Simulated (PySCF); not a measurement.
## A study: CBr$_{3}$F, SMILES `FC(Br)(Br)Br`

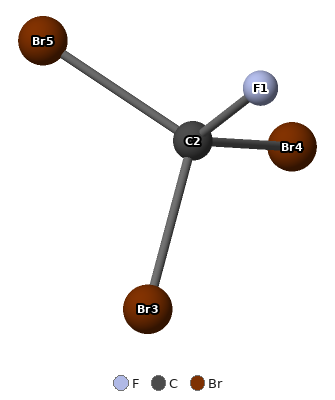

The molecule, with its atoms numbered as below. No frequency check shows the geometry to be a minimum.

Cartesian coordinates (Å):

```
F1      -0.0010   -0.0003    1.7702
C2      -0.0004   -0.0001    0.4465
Br3     -0.0165   -1.8436   -0.1773
Br4      1.6051    0.9075   -0.1771
Br5     -1.5882    0.9362   -0.1774
```

## 1. Bonding charge

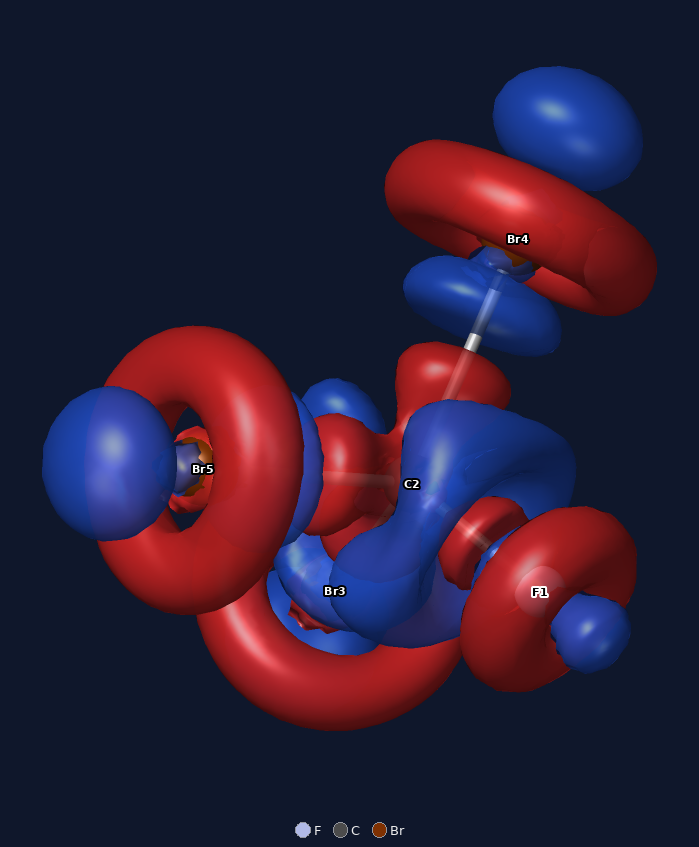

Deformation density (molecule less spherical, spin-averaged free atoms at the same positions), surfaces at ±0.06 e/Å³; red: gain, blue: loss.

Computed with PySCF, B3LYP/def2-SVPD, geometry: GFN2-xTB.

Describe the bonding that the map shows.

Answer. C2–Br5, C2–Br3 and C2–Br4: +0.17 e/Å³ at the bond critical point (bond length 1.95 Å). F1–C2: +0.12 e/Å³ at the bond critical point (bond length 1.32 Å). In all, 1.3 electrons gather in the regions of gain relative to the promolecule. A small or negative value marks a very polar bond, one between electron-rich atoms, whose free-atom densities already overlap strongly, a long bond to a heavier atom, or a closed-shell contact such as a hydrogen bond.

Where do the Hirshfeld charges lie?

Answer. The highest Hirshfeld charge is on C2 (+0.13 e), the lowest on F1 (−0.07 e).

```csv
atom,charge (e)
F1,−0.07
C2,+0.13
Br3,−0.02
Br4,−0.02
Br5,−0.02
```

## 2. Bond critical points

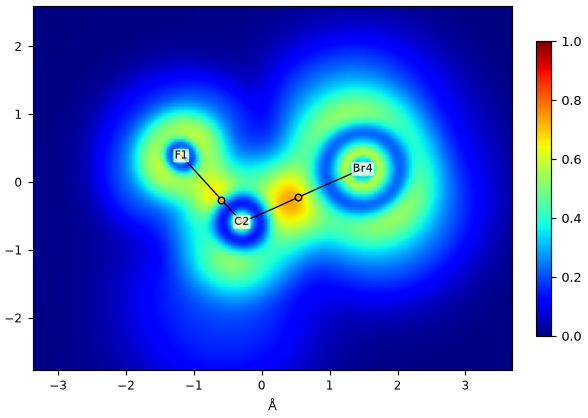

Localised orbital locator (LOL) in the plane of F1, C2 and Br4, with bond paths and bond critical points (dots).

Rank the bonds in the plane by LOL at their critical points.

Answer. C2–Br4: about 0.70; F1–C2: about 0.46. Values above 0.5 mark slow, localised electrons, as in shared pairs; low values at a critical point mark a polar or closed-shell contact whose critical point lies between the shells.

Where along F1–C2 does the critical point lie?

Answer. 0.88 Å from F1 and 0.44 Å from C2.

## 3. Local ionisation energy

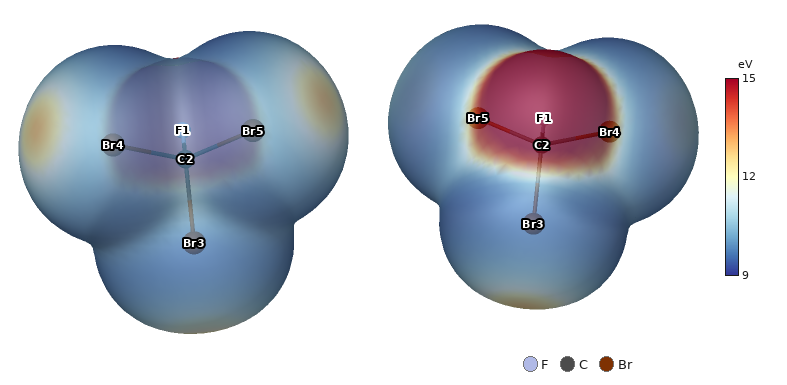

Average local ionisation energy on the surface of electron density 0.001 a.u. (back view left, front view right).

Locate the minima of the map.

Answer. The lowest value is 9.5 eV, 2.3 Å from Br4, and at like points elsewhere. For comparison, the highest occupied orbital lies at −8.1 eV.

## 4. In an electric field

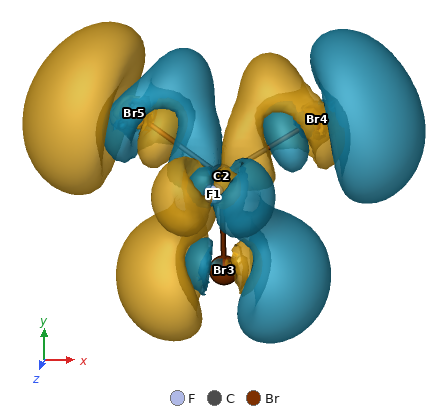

Change of the electron density in a uniform field of 0.21 V/Å, surfaces at ±0.001 e/Å³ (yellow: gain, teal: loss).

Along which Cartesian direction does the field point?

Answer. Along +x: electrons gather on the −x side, against the field.

How large is the response?

Answer. The induced dipole is 0.91 D (along the field); α along this axis, from the fields in both directions, is 89 bohr³ (13.2 Å³).

Which atoms gain and lose the most charge?

Answer. Electrons gather most on Br5 (Hirshfeld charge changes by −0.027 e) and leave Br4 most (+0.027 e); 0.068 electrons are displaced in all.

## 5. Removing or adding an electron

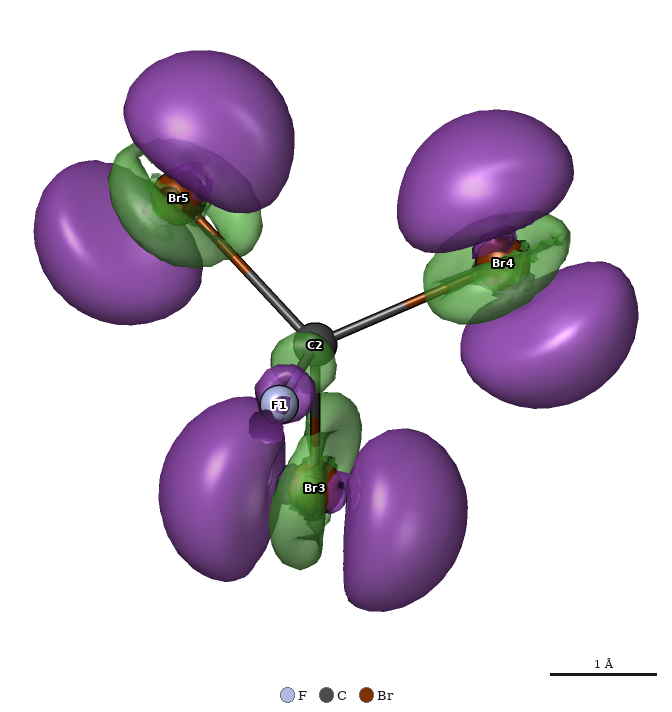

Fukui function f⁻ = ρ(N) − ρ(N−1) at fixed geometry, surfaces at ±0.02 e/Å³ (purple positive, green negative).

PySCF calculation, B3LYP/def2-SVPD, gas phase; geometry: GFN2-xTB.

On which atoms does the density change most on removal of an electron?

Answer. f⁻ (Hirshfeld-condensed) is largest on Br3, Br4 and Br5 (0.32 each); the vertical ionisation energy is 10.28 eV (the stability of the cation's solution wasn't checked). Condensed values hint at sites of electrophilic attack but needn't mark the atom that reacts. Orbital relaxation makes it negative in places (0.11 e in all).

Time and hardware: 3 timed runs behind this (inputs of 5 atoms) took 28 to 84 s of wall time each, on one thread of Arm Neoverse V1. The hosts were shared with other jobs, which can slow a run.
